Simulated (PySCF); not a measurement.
C₄H₉FOSi₂ (SMILES O=C(/C=C/F)[SiH2]C[SiH3])

The calculation's input:

```
{"job": {"kind": "uv", "xc": "PBE0", "basis": "def2-SVPD", "nstates": 8, "ntriplets": 3}, "charge": 0, "multiplicity": 1}
O     -1.437554    -0.510294    -1.989467
C     -1.062655    -0.608772    -0.835982
C     -1.805547     0.018062     0.274537
C     -2.949606     0.653525     0.055834
F     -3.657398     1.223185     1.031554
Si     0.554490    -1.558504    -0.410780
C      1.964463    -0.285010    -0.421027
Si     1.804201     1.175751     0.792042
H     -1.393683    -0.067438     1.267938
H     -3.409962     0.764628    -0.916690
H      0.386986    -2.158276     0.919152
H      0.736835    -2.585648    -1.436237
H      2.058508     0.117116    -1.431007
H      2.897875    -0.810544    -0.217724
H      1.682216     0.660062     2.158138
H      3.002426     2.013468     0.695430
H      0.621407     1.970720     0.454378
```

Launched as:

```sh
OMP_NUM_THREADS=1 python probes_run.py task.json out
```

Geometry: GFN2-xTB.

These are results of PySCF, PBE0/def2-SVPD, SCF density, gas phase, not measurements.

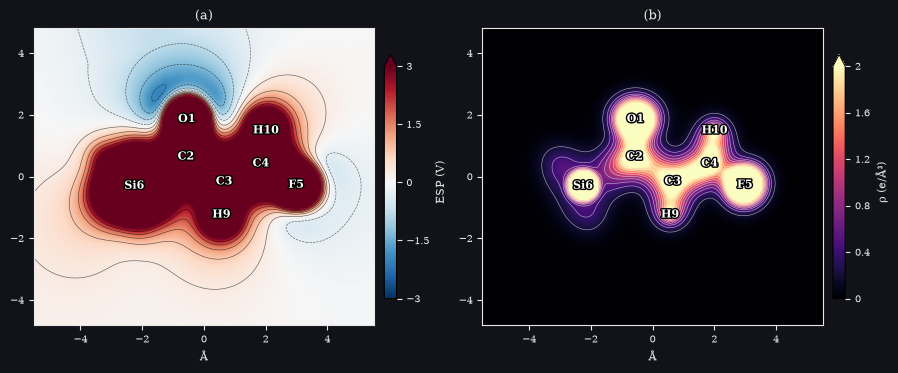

Figure 1. (a) electrostatic potential; (b) electron density on the plane of atoms C3, C4 and F5.

What do the fields say about this system?

Answer. Atoms in the plane: O, C, F, Si and H. C–O (1.22 Å): the density is about 3.3 e/Å³ at the midpoint. C–C (1.33 Å): the density is about 2.3 e/Å³ at the midpoint. C–F (1.33 Å): ρ at the midpoint is about 2.3 e/Å³. C–Si (1.92 Å): ρ is about 0.93 e/Å³ halfway. C–H (1.08 Å): the density is about 2 e/Å³ at the midpoint. In this plane, outside the dense part of the molecule, the potential is most negative (−2.0 V) near O1.

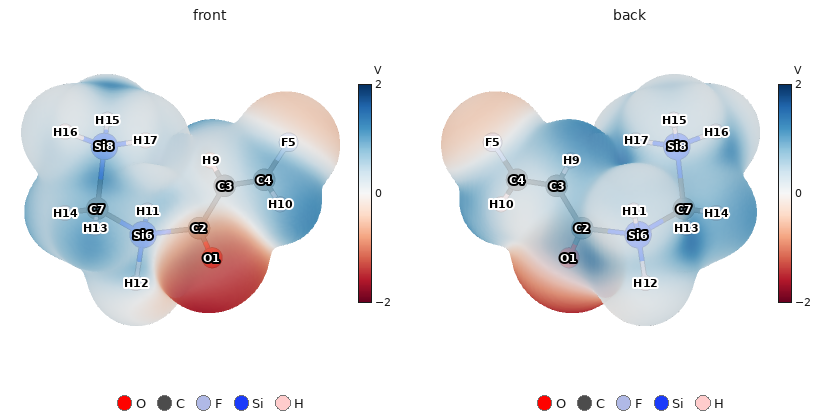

Figure 2. The electrostatic potential painted on the density surface at 0.002 e/bohr³, seen from the front and from behind; the colour scale runs from red (negative) to blue (positive).

Describe the electrostatic potential map.

Answer. The most negative region (about −1.6 V) lies over O1, the most positive (about +1.3 V) over Si6, Si8 and H9. O1 is a likely acceptor of a hydrogen bond.

What dipole moment does the calculation give?

Answer. Its dipole moment is 1.89 D.

Run time: the TDDFT PBE0/def2-SVPD run behind this (17 atoms in its input) took 2.4 min (wall time) on one thread of Intel Xeon at 2.5 GHz, with a peak memory of 1 GiB. The host was shared with other jobs, which can slow a run.
